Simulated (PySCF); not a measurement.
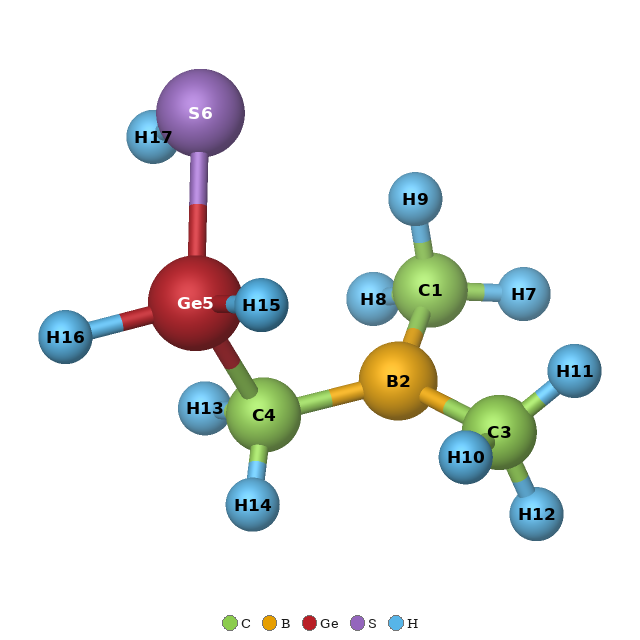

Computed geometry: GFN2-xTB optimisation. No frequency run is at hand to confirm it as a minimum. Properties computed with B3LYP/pcJ-1 (pcSseg-1 on Ge) indirect spin-spin coupling, non-relativistic, gas phase (PySCF 2.14.0). Isotopes: 11B, 13C, 1H, 33S.

Give the spin–spin coupling constants of these pairs, with the number of bonds between them: C1/B2, B2/C4, B2/C3, B2/H10, B2/H13, B2/H8, B2/H9, B2/H11, B2/H14, B2/H7, B2/H12, B2/H16.

| pair | bonds apart | J (Hz) |
| --- | --- | --- |
| C1, B2 | 1 | 51.8 |
| B2, C4 | 1 | 50.2 |
| B2, C3 | 1 | 51.2 |
| B2, H10 | 2 | −4.9 |
| B2, H13 | 2 | −4.6 |
| B2, H8 | 2 | −4.5 |
| B2, H9 | 2 | −4.0 |
| B2, H11 | 2 | −4.5 |
| B2, H14 | 2 | −4.5 |
| B2, H7 | 2 | −4.7 |
| B2, H12 | 2 | −4.1 |
| B2, H16 | 3 | 5.1 |

The geometry is semi-empirical. Around B, Ge such bond lengths and angles can be off by a tenth of an ångström or more and by several degrees, and values that hang on the shape move with them.

Timing: the PySCF run behind this (17 atoms in its input) took 2 min (wall time) on one thread of Arm Neoverse V2, with a peak memory of 1.2 GiB. The host was shared with other jobs.
